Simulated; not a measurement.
## Molecular dynamics of C3H4F2O (part 1 of 4)

- system: C3H4F2O
- method: RKS r2SCAN-D4/def2-SVP

It belongs to a series of runs on one base structure; here: dynamics from the highest image of the converged band.

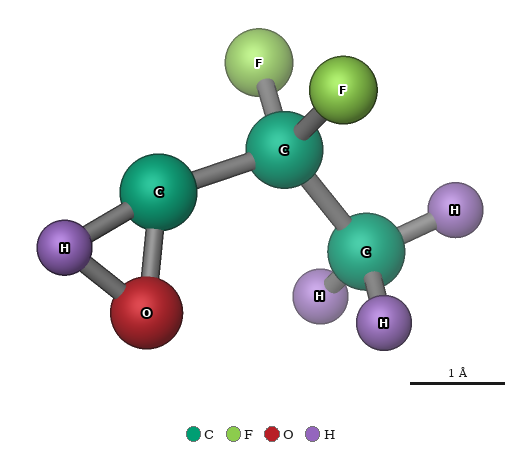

Figure 1. The input geometry (ball-and-stick view, seen at a tilt). Bond lengths as drawn: C–C 1.50 to 1.54 Å, C–F 1.36 to 1.37 Å, C–H 1.10 to 1.27 Å, C–O 1.30 Å and H–O 1.17 Å.

### The input
```yaml
crystal:
  periodic: [false, false, false]
  atoms:
    - { symbol: C, position_ang: [-0.415633, -1.026307, 0.346504] }
    - { symbol: C, position_ang: [0.311532, -0.118681, -0.603183] }
    - { symbol: F, position_ang: [1.631472, -0.47187, -0.684378] }
    - { symbol: F, position_ang: [-0.215826, -0.209378, -1.854384] }
    - { symbol: C, position_ang: [0.331824, 1.37046, -0.224682] }
    - { symbol: O, position_ang: [-0.077127, 1.64082, 0.98151] }
    - { symbol: H, position_ang: [-1.48353, -0.769009, 0.373212] }
    - { symbol: H, position_ang: [-0.298226, -2.062925, 0.001938] }
    - { symbol: H, position_ang: [-0.001087, -0.923459, 1.358386] }
    - { symbol: H, position_ang: [0.299601, 2.519048, 0.308077] }
basis:
  gaussian: { orbitals: def2-SVP }
hamiltonian:
  xc: r2scan
  dispersion: d4
md:
  timestep: 0.5
  n_steps: 200
  ensemble: nve
  temperature: 300.0
  initial_velocities: maxwell_boltzmann
  seed: 5756
```

Machine: 2 threads of Arm Neoverse V2, 24 GiB of memory available, shared host.

Command:
```bash
dft run input.yaml --threads 2 --pin off --max-ram 3072MiB --backend cpu --events-out ev --progress --plain --runs-dir out
```

### Output
```
Engine: dft, aarch64-unknown-linux-gnu
Functional definition: r2SCAN
  parameter k0 = 0.174
  parameter k1 = 0.065
  parameter a1 = 4.9479
  exchange = r2scan_x(k0 = k0, k1 = k1, a1 = a1)
  correlation = r2scan_c
1145 factors; their error is unknown
mean field evaluation 1: about -10634.2732 eV, gradient 5.1e1 eV
mean field evaluation 2: about -10627.0155 eV, gradient 7.9e1 eV
mean field evaluation 4: about -10639.6615 eV, gradient 2.6e0 eV
mean field evaluation 8: about -10639.6812 eV, gradient 1.1e-1 eV
mean field evaluation 16: about -10639.6111 eV, gradient 1.6e-4 eV
mean field -10639.61106396 eV, -390.9984948130 hartree, gradient 8.0e-6 eV, S^2 0.000000; 0 other end points of the search recorded, 0 dependent functions left out
the calculation of the forces begins
reference -10639.61107100 eV, -390.9984950719 hartree; 24, 24 occupied and 80, 80 virtual orbitals, 1145 factors
md step     0: t =     0.00 fs  T =   300.0 K  F+E_penalty+E_count = -10639.65353062 eV  E_kin = 0.310224 eV  conserved = -10639.34330662 eV  (30 SCF iters)
these checks for a lower state are left out or cut short: starts, cluster_reference, orbital_swaps, neighbouring_geometries, increment
1145 factors; their error is unknown
mean field -10639.60776875 eV, -390.9983737164 hartree, gradient 9.6e-6 eV, S^2 0.000000; 0 other end points of the search recorded, 0 dependent functions left out
the calculation of the forces begins
reference -10639.60777580 eV, -390.9983739753 hartree; 24, 24 occupied and 80, 80 virtual orbitals, 1145 factors
md step     1: t =     0.50 fs  T =   296.9 K  F+E_penalty+E_count = -10639.65023734 eV  E_kin = 0.306977 eV  conserved = -10639.34326048 eV  (34 SCF iters)
[... from here on the SCF iterations and repeated set-up lines of each step are left out, up to the last step ...]
md step     2: t =     1.00 fs  T =   288.3 K  F+E_penalty+E_count = -10639.64130176 eV  E_kin = 0.298166 eV  conserved = -10639.34313608 eV  (33 SCF iters)
md step     3: t =     1.50 fs  T =   276.3 K  F+E_penalty+E_count = -10639.62868723 eV  E_kin = 0.285724 eV  conserved = -10639.34296373 eV  (34 SCF iters)
md step     4: t =     2.00 fs  T =   263.4 K  F+E_penalty+E_count = -10639.61512570 eV  E_kin = 0.272345 eV  conserved = -10639.34278049 eV  (33 SCF iters)
md step     5: t =     2.50 fs  T =   252.3 K  F+E_penalty+E_count = -10639.60354734 eV  E_kin = 0.260931 eV  conserved = -10639.34261672 eV  (34 SCF iters)
md step     6: t =     3.00 fs  T =   245.8 K  F+E_penalty+E_count = -10639.59661654 eV  E_kin = 0.254132 eV  conserved = -10639.34248468 eV  (33 SCF iters)
md step     7: t =     3.50 fs  T =   245.8 K  F+E_penalty+E_count = -10639.59653661 eV  E_kin = 0.254157 eV  conserved = -10639.34237938 eV  (34 SCF iters)
md step     8: t =     4.00 fs  T =   254.2 K  F+E_penalty+E_count = -10639.60514081 eV  E_kin = 0.262855 eV  conserved = -10639.34228557 eV  (32 SCF iters)
md step     9: t =     4.50 fs  T =   272.7 K  F+E_penalty+E_count = -10639.62415096 eV  E_kin = 0.281958 eV  conserved = -10639.34219333 eV  (32 SCF iters)
md step    10: t =     5.00 fs  T =   302.9 K  F+E_penalty+E_count = -10639.65537950 eV  E_kin = 0.313268 eV  conserved = -10639.34211168 eV  (32 SCF iters)
md step    11: t =     5.50 fs  T =   346.8 K  F+E_penalty+E_count = -10639.70066801 eV  E_kin = 0.358596 eV  conserved = -10639.34207161 eV  (32 SCF iters)
md step    12: t =     6.00 fs  T =   405.6 K  F+E_penalty+E_count = -10639.76150234 eV  E_kin = 0.419392 eV  conserved = -10639.34211075 eV  (32 SCF iters)
md step    13: t =     6.50 fs  T =   479.9 K  F+E_penalty+E_count = -10639.83849999 eV  E_kin = 0.496259 eV  conserved = -10639.34224140 eV  (32 SCF iters)
md step    14: t =     7.00 fs  T =   569.4 K  F+E_penalty+E_count = -10639.93118123 eV  E_kin = 0.588758 eV  conserved = -10639.34242332 eV  (32 SCF iters)
md step    15: t =     7.50 fs  T =   672.7 K  F+E_penalty+E_count = -10640.03828581 eV  E_kin = 0.695665 eV  conserved = -10639.34262125 eV  (33 SCF iters, 3 dispersion substeps)
md step    16: t =     8.00 fs  T =   788.1 K  F+E_penalty+E_count = -10640.15787327 eV  E_kin = 0.814935 eV  conserved = -10639.34293825 eV  (31 SCF iters, 3 dispersion substeps)
md step    17: t =     8.50 fs  T =   911.0 K  F+E_penalty+E_count = -10640.28565355 eV  E_kin = 0.942045 eV  conserved = -10639.34360859 eV  (31 SCF iters, 3 dispersion substeps)
md step    18: t =     9.00 fs  T =  1032.1 K  F+E_penalty+E_count = -10640.41196226 eV  E_kin = 1.067229 eV  conserved = -10639.34473289 eV  (31 SCF iters, 3 dispersion substeps)
md step    19: t =     9.50 fs  T =  1136.3 K  F+E_penalty+E_count = -10640.52101649 eV  E_kin = 1.175012 eV  conserved = -10639.34600432 eV  (31 SCF iters, 3 dispersion substeps)
md step    20: t =    10.00 fs  T =  1207.6 K  F+E_penalty+E_count = -10640.59558667 eV  E_kin = 1.248705 eV  conserved = -10639.34688140 eV  (31 SCF iters, 3 dispersion substeps)
md step    21: t =    10.50 fs  T =  1235.4 K  F+E_penalty+E_count = -10640.62452585 eV  E_kin = 1.277494 eV  conserved = -10639.34703196 eV  (31 SCF iters, 3 dispersion substeps)
md step    22: t =    11.00 fs  T =  1219.2 K  F+E_penalty+E_count = -10640.60727335 eV  E_kin = 1.260748 eV  conserved = -10639.34652553 eV  (31 SCF iters, 3 dispersion substeps)
md step    23: t =    11.50 fs  T =  1167.4 K  F+E_penalty+E_count = -10640.55280628 eV  E_kin = 1.207147 eV  conserved = -10639.34565920 eV  (31 SCF iters, 3 dispersion substeps)
md step    24: t =    12.00 fs  T =  1093.3 K  F+E_penalty+E_count = -10640.47529720 eV  E_kin = 1.130567 eV  conserved = -10639.34472994 eV  (33 SCF iters, 3 dispersion substeps)
md step    25: t =    12.50 fs  T =  1011.3 K  F+E_penalty+E_count = -10640.38969281 eV  E_kin = 1.045766 eV  conserved = -10639.34392677 eV  (33 SCF iters, 3 dispersion substeps)
md step    26: t =    13.00 fs  T =   933.7 K  F+E_penalty+E_count = -10640.30880710 eV  E_kin = 0.965470 eV  conserved = -10639.34333687 eV  (32 SCF iters, 3 dispersion substeps)
md step    27: t =    13.50 fs  T =   869.3 K  F+E_penalty+E_count = -10640.24192624 eV  E_kin = 0.898940 eV  conserved = -10639.34298652 eV  (31 SCF iters, 3 dispersion substeps)
md step    28: t =    14.00 fs  T =   823.4 K  F+E_penalty+E_count = -10640.19432607 eV  E_kin = 0.851440 eV  conserved = -10639.34288648 eV  (31 SCF iters, 3 dispersion substeps)
md step    29: t =    14.50 fs  T =   796.9 K  F+E_penalty+E_count = -10640.16707382 eV  E_kin = 0.824014 eV  conserved = -10639.34305997 eV  (31 SCF iters, 3 dispersion substeps)
md step    30: t =    15.00 fs  T =   786.3 K  F+E_penalty+E_count = -10640.15669654 eV  E_kin = 0.813145 eV  conserved = -10639.34355134 eV  (31 SCF iters, 3 dispersion substeps)
md step    31: t =    15.50 fs  T =   783.6 K  F+E_penalty+E_count = -10640.15464748 eV  E_kin = 0.810258 eV  conserved = -10639.34438946 eV  (32 SCF iters, 3 dispersion substeps)
md step    32: t =    16.00 fs  T =   775.3 K  F+E_penalty+E_count = -10640.14722748 eV  E_kin = 0.801758 eV  conserved = -10639.34546977 eV  (31 SCF iters, 3 dispersion substeps)
md step    33: t =    16.50 fs  T =   746.0 K  F+E_penalty+E_count = -10640.11776788 eV  E_kin = 0.771395 eV  conserved = -10639.34637245 eV  (31 SCF iters, 3 dispersion substeps)
md step    34: t =    17.00 fs  T =   684.0 K  F+E_penalty+E_count = -10640.05360348 eV  E_kin = 0.707309 eV  conserved = -10639.34629455 eV  (31 SCF iters, 3 dispersion substeps)
md step    35: t =    17.50 fs  T =   593.3 K  F+E_penalty+E_count = -10639.95809011 eV  E_kin = 0.613545 eV  conserved = -10639.34454502 eV  (32 SCF iters, 3 dispersion substeps)
md step    36: t =    18.00 fs  T =   500.7 K  F+E_penalty+E_count = -10639.85949712 eV  E_kin = 0.517771 eV  conserved = -10639.34172589 eV  (33 SCF iters, 3 dispersion substeps)
md step    37: t =    18.50 fs  T =   445.1 K  F+E_penalty+E_count = -10639.80037384 eV  E_kin = 0.460301 eV  conserved = -10639.34007237 eV  (32 SCF iters, 3 dispersion substeps)
md step    38: t =    19.00 fs  T =   448.6 K  F+E_penalty+E_count = -10639.80505511 eV  E_kin = 0.463882 eV  conserved = -10639.34117264 eV  (30 SCF iters, 3 dispersion substeps)
md step    39: t =    19.50 fs  T =   496.7 K  F+E_penalty+E_count = -10639.85744743 eV  E_kin = 0.513639 eV  conserved = -10639.34380830 eV  (32 SCF iters, 3 dispersion substeps)
md step    40: t =    20.00 fs  T =   553.1 K  F+E_penalty+E_count = -10639.91756514 eV  E_kin = 0.571923 eV  conserved = -10639.34564221 eV  (32 SCF iters, 3 dispersion substeps)
md step    41: t =    20.50 fs  T =   589.2 K  F+E_penalty+E_count = -10639.95507639 eV  E_kin = 0.609279 eV  conserved = -10639.34579770 eV  (31 SCF iters, 3 dispersion substeps)
md step    42: t =    21.00 fs  T =   598.8 K  F+E_penalty+E_count = -10639.96410380 eV  E_kin = 0.619239 eV  conserved = -10639.34486486 eV  (32 SCF iters, 3 dispersion substeps)
md step    43: t =    21.50 fs  T =   592.5 K  F+E_penalty+E_count = -10639.95634185 eV  E_kin = 0.612645 eV  conserved = -10639.34369673 eV  (31 SCF iters, 3 dispersion substeps)
md step    44: t =    22.00 fs  T =   585.9 K  F+E_penalty+E_count = -10639.94861094 eV  E_kin = 0.605823 eV  conserved = -10639.34278789 eV  (33 SCF iters, 3 dispersion substeps)
md step    45: t =    22.50 fs  T =   592.3 K  F+E_penalty+E_count = -10639.95480215 eV  E_kin = 0.612517 eV  conserved = -10639.34228475 eV  (32 SCF iters, 3 dispersion substeps)
md step    46: t =    23.00 fs  T =   619.7 K  F+E_penalty+E_count = -10639.98297008 eV  E_kin = 0.640801 eV  conserved = -10639.34216909 eV  (32 SCF iters, 3 dispersion substeps)
md step    47: t =    23.50 fs  T =   669.9 K  F+E_penalty+E_count = -10640.03514550 eV  E_kin = 0.692755 eV  conserved = -10639.34239079 eV  (33 SCF iters, 3 dispersion substeps)
md step    48: t =    24.00 fs  T =   739.8 K  F+E_penalty+E_count = -10640.10790658 eV  E_kin = 0.764996 eV  conserved = -10639.34291037 eV  (33 SCF iters, 3 dispersion substeps)
md step    49: t =    24.50 fs  T =   821.3 K  F+E_penalty+E_count = -10640.19300201 eV  E_kin = 0.849326 eV  conserved = -10639.34367607 eV  (33 SCF iters, 3 dispersion substeps)
md step    50: t =    25.00 fs  T =   902.9 K  F+E_penalty+E_count = -10640.27828828 eV  E_kin = 0.933720 eV  conserved = -10639.34456797 eV  (32 SCF iters, 3 dispersion substeps)
md step    51: t =    25.50 fs  T =   971.3 K  F+E_penalty+E_count = -10640.34974254 eV  E_kin = 1.004394 eV  conserved = -10639.34534840 eV  (32 SCF iters, 3 dispersion substeps)
md step    52: t =    26.00 fs  T =  1014.9 K  F+E_penalty+E_count = -10640.39517930 eV  E_kin = 1.049490 eV  conserved = -10639.34568979 eV  (32 SCF iters, 3 dispersion substeps)
md step    53: t =    26.50 fs  T =  1028.6 K  F+E_penalty+E_count = -10640.40905642 eV  E_kin = 1.063677 eV  conserved = -10639.34537909 eV  (33 SCF iters, 3 dispersion substeps)
md step    54: t =    27.00 fs  T =  1016.1 K  F+E_penalty+E_count = -10640.39536597 eV  E_kin = 1.050744 eV  conserved = -10639.34462230 eV  (32 SCF iters, 3 dispersion substeps)
md step    55: t =    27.50 fs  T =   986.9 K  F+E_penalty+E_count = -10640.36456688 eV  E_kin = 1.020519 eV  conserved = -10639.34404827 eV  (31 SCF iters, 3 dispersion substeps)
md step    56: t =    28.00 fs  T =   948.4 K  F+E_penalty+E_count = -10640.32488000 eV  E_kin = 0.980738 eV  conserved = -10639.34414170 eV  (32 SCF iters, 3 dispersion substeps)
md step    57: t =    28.50 fs  T =   900.3 K  F+E_penalty+E_count = -10640.27568765 eV  E_kin = 0.930996 eV  conserved = -10639.34469132 eV  (53 SCF iters, 3 dispersion substeps)
md step    58: t =    29.00 fs  T =   836.6 K  F+E_penalty+E_count = -10640.21020882 eV  E_kin = 0.865154 eV  conserved = -10639.34505472 eV  (32 SCF iters, 3 dispersion substeps)
md step    59: t =    29.50 fs  T =   753.6 K  F+E_penalty+E_count = -10640.12412039 eV  E_kin = 0.779278 eV  conserved = -10639.34484208 eV  (32 SCF iters, 3 dispersion substeps)
md step    60: t =    30.00 fs  T =   654.6 K  F+E_penalty+E_count = -10640.02110090 eV  E_kin = 0.676955 eV  conserved = -10639.34414617 eV  (33 SCF iters, 3 dispersion substeps)
md step    61: t =    30.50 fs  T =   549.8 K  F+E_penalty+E_count = -10639.91180359 eV  E_kin = 0.568516 eV  conserved = -10639.34328788 eV  (33 SCF iters, 3 dispersion substeps)
md step    62: t =    31.00 fs  T =   451.5 K  F+E_penalty+E_count = -10639.80938315 eV  E_kin = 0.466844 eV  conserved = -10639.34253954 eV  (33 SCF iters, 3 dispersion substeps)
md step    63: t =    31.50 fs  T =   370.8 K  F+E_penalty+E_count = -10639.72544644 eV  E_kin = 0.383409 eV  conserved = -10639.34203781 eV  (32 SCF iters, 3 dispersion substeps)
md step    64: t =    32.00 fs  T =   315.3 K  F+E_penalty+E_count = -10639.66787205 eV  E_kin = 0.326055 eV  conserved = -10639.34181696 eV  (33 SCF iters, 3 dispersion substeps)
md step    65: t =    32.50 fs  T =   288.4 K  F+E_penalty+E_count = -10639.64014453 eV  E_kin = 0.298274 eV  conserved = -10639.34187004 eV  (34 SCF iters, 3 dispersion substeps)
md step    66: t =    33.00 fs  T =   289.4 K  F+E_penalty+E_count = -10639.64140155 eV  E_kin = 0.299221 eV  conserved = -10639.34218079 eV  (34 SCF iters, 3 dispersion substeps)
md step    67: t =    33.50 fs  T =   313.4 K  F+E_penalty+E_count = -10639.66674528 eV  E_kin = 0.324030 eV  conserved = -10639.34271571 eV  (33 SCF iters, 3 dispersion substeps)
md step    68: t =    34.00 fs  T =   352.6 K  F+E_penalty+E_count = -10639.70795852 eV  E_kin = 0.364582 eV  conserved = -10639.34337627 eV  (34 SCF iters, 3 dispersion substeps)
md step    69: t =    34.50 fs  T =   397.8 K  F+E_penalty+E_count = -10639.75532149 eV  E_kin = 0.411386 eV  conserved = -10639.34393507 eV  (34 SCF iters, 3 dispersion substeps)
md step    70: t =    35.00 fs  T =   442.2 K  F+E_penalty+E_count = -10639.80131712 eV  E_kin = 0.457273 eV  conserved = -10639.34404385 eV  (34 SCF iters, 3 dispersion substeps)
md step    71: t =    35.50 fs  T =   485.7 K  F+E_penalty+E_count = -10639.84573570 eV  E_kin = 0.502271 eV  conserved = -10639.34346474 eV  (33 SCF iters, 3 dispersion substeps)
md step    72: t =    36.00 fs  T =   537.6 K  F+E_penalty+E_count = -10639.89847670 eV  E_kin = 0.555972 eV  conserved = -10639.34250497 eV  (33 SCF iters, 3 dispersion substeps)
md step    73: t =    36.50 fs  T =   611.2 K  F+E_penalty+E_count = -10639.97413129 eV  E_kin = 0.632023 eV  conserved = -10639.34210803 eV  (34 SCF iters, 3 dispersion substeps)
md step    74: t =    37.00 fs  T =   710.9 K  F+E_penalty+E_count = -10640.07816873 eV  E_kin = 0.735162 eV  conserved = -10639.34300653 eV  (32 SCF iters, 3 dispersion substeps)
md step    75: t =    37.50 fs  T =   824.1 K  F+E_penalty+E_count = -10640.19699056 eV  E_kin = 0.852224 eV  conserved = -10639.34476641 eV  (34 SCF iters, 3 dispersion substeps)
md step    76: t =    38.00 fs  T =   926.6 K  F+E_penalty+E_count = -10640.30439338 eV  E_kin = 0.958195 eV  conserved = -10639.34619871 eV  (33 SCF iters, 3 dispersion substeps)
md step    77: t =    38.50 fs  T =   998.0 K  F+E_penalty+E_count = -10640.37858846 eV  E_kin = 1.032010 eV  conserved = -10639.34657830 eV  (32 SCF iters, 3 dispersion substeps)
md step    78: t =    39.00 fs  T =  1031.9 K  F+E_penalty+E_count = -10640.41314097 eV  E_kin = 1.067104 eV  conserved = -10639.34603736 eV  (33 SCF iters, 3 dispersion substeps)
md step    79: t =    39.50 fs  T =  1035.3 K  F+E_penalty+E_count = -10640.41564454 eV  E_kin = 1.070536 eV  conserved = -10639.34510850 eV  (32 SCF iters, 3 dispersion substeps)
md step    80: t =    40.00 fs  T =  1021.1 K  F+E_penalty+E_count = -10640.40011322 eV  E_kin = 1.055878 eV  conserved = -10639.34423560 eV  (32 SCF iters, 3 dispersion substeps)
md step    81: t =    40.50 fs  T =  1002.4 K  F+E_penalty+E_count = -10640.38017424 eV  E_kin = 1.036548 eV  conserved = -10639.34362651 eV  (32 SCF iters, 3 dispersion substeps)
md step    82: t =    41.00 fs  T =   988.6 K  F+E_penalty+E_count = -10640.36558323 eV  E_kin = 1.022262 eV  conserved = -10639.34332113 eV  (32 SCF iters, 3 dispersion substeps)
md step    83: t =    41.50 fs  T =   984.5 K  F+E_penalty+E_count = -10640.36135391 eV  E_kin = 1.018065 eV  conserved = -10639.34328908 eV  (32 SCF iters, 3 dispersion substeps)
md step    84: t =    42.00 fs  T =   990.8 K  F+E_penalty+E_count = -10640.36805593 eV  E_kin = 1.024551 eV  conserved = -10639.34350471 eV  (32 SCF iters, 3 dispersion substeps)
md step    85: t =    42.50 fs  T =  1004.0 K  F+E_penalty+E_count = -10640.38217582 eV  E_kin = 1.038202 eV  conserved = -10639.34397391 eV  (33 SCF iters, 3 dispersion substeps)
md step    86: t =    43.00 fs  T =  1016.8 K  F+E_penalty+E_count = -10640.39613708 eV  E_kin = 1.051425 eV  conserved = -10639.34471180 eV  (32 SCF iters, 3 dispersion substeps)
md step    87: t =    43.50 fs  T =  1018.0 K  F+E_penalty+E_count = -10640.39837295 eV  E_kin = 1.052719 eV  conserved = -10639.34565442 eV  (31 SCF iters, 3 dispersion substeps)
md step    88: t =    44.00 fs  T =   994.4 K  F+E_penalty+E_count = -10640.37481570 eV  E_kin = 1.028305 eV  conserved = -10639.34651068 eV  (31 SCF iters, 3 dispersion substeps)
md step    89: t =    44.50 fs  T =   935.3 K  F+E_penalty+E_count = -10640.31384902 eV  E_kin = 0.967163 eV  conserved = -10639.34668571 eV  (31 SCF iters, 3 dispersion substeps)
md step    90: t =    45.00 fs  T =   841.1 K  F+E_penalty+E_count = -10640.21532702 eV  E_kin = 0.869741 eV  conserved = -10639.34558584 eV  (30 SCF iters, 3 dispersion substeps)
md step    91: t =    45.50 fs  T =   730.1 K  F+E_penalty+E_count = -10640.09845010 eV  E_kin = 0.754997 eV  conserved = -10639.34345356 eV  (31 SCF iters, 3 dispersion substeps)
md step    92: t =    46.00 fs  T =   633.3 K  F+E_penalty+E_count = -10639.99665744 eV  E_kin = 0.654842 eV  conserved = -10639.34181514 eV  (31 SCF iters, 3 dispersion substeps)
md step    93: t =    46.50 fs  T =   573.2 K  F+E_penalty+E_count = -10639.93489042 eV  E_kin = 0.592762 eV  conserved = -10639.34212887 eV  (32 SCF iters, 3 dispersion substeps)
md step    94: t =    47.00 fs  T =   546.5 K  F+E_penalty+E_count = -10639.90904620 eV  E_kin = 0.565137 eV  conserved = -10639.34390900 eV  (32 SCF iters, 3 dispersion substeps)
md step    95: t =    47.50 fs  T =   529.3 K  F+E_penalty+E_count = -10639.89269344 eV  E_kin = 0.547340 eV  conserved = -10639.34535362 eV  (32 SCF iters, 3 dispersion substeps)
md step    96: t =    48.00 fs  T =   500.3 K  F+E_penalty+E_count = -10639.86279391 eV  E_kin = 0.517359 eV  conserved = -10639.34543480 eV  (31 SCF iters, 3 dispersion substeps)
md step    97: t =    48.50 fs  T =   455.9 K  F+E_penalty+E_count = -10639.81586826 eV  E_kin = 0.471432 eV  conserved = -10639.34443621 eV  (31 SCF iters, 3 dispersion substeps)
md step    98: t =    49.00 fs  T =   408.3 K  F+E_penalty+E_count = -10639.76529941 eV  E_kin = 0.422174 eV  conserved = -10639.34312569 eV  (31 SCF iters, 3 dispersion substeps)
md step    99: t =    49.50 fs  T =   375.5 K  F+E_penalty+E_count = -10639.73036254 eV  E_kin = 0.388290 eV  conserved = -10639.34207215 eV  (30 SCF iters, 3 dispersion substeps)
md step   100: t =    50.00 fs  T =   373.1 K  F+E_penalty+E_count = -10639.72728908 eV  E_kin = 0.385782 eV  conserved = -10639.34150742 eV  (32 SCF iters, 3 dispersion substeps)
```

Cost: the r2SCAN-D4/def2-SVP dynamics run behind this (10 atoms in its input) took 8.9 min of wall time on 2 threads of Arm Neoverse V2. The machine was shared with other jobs. The program was a development build.
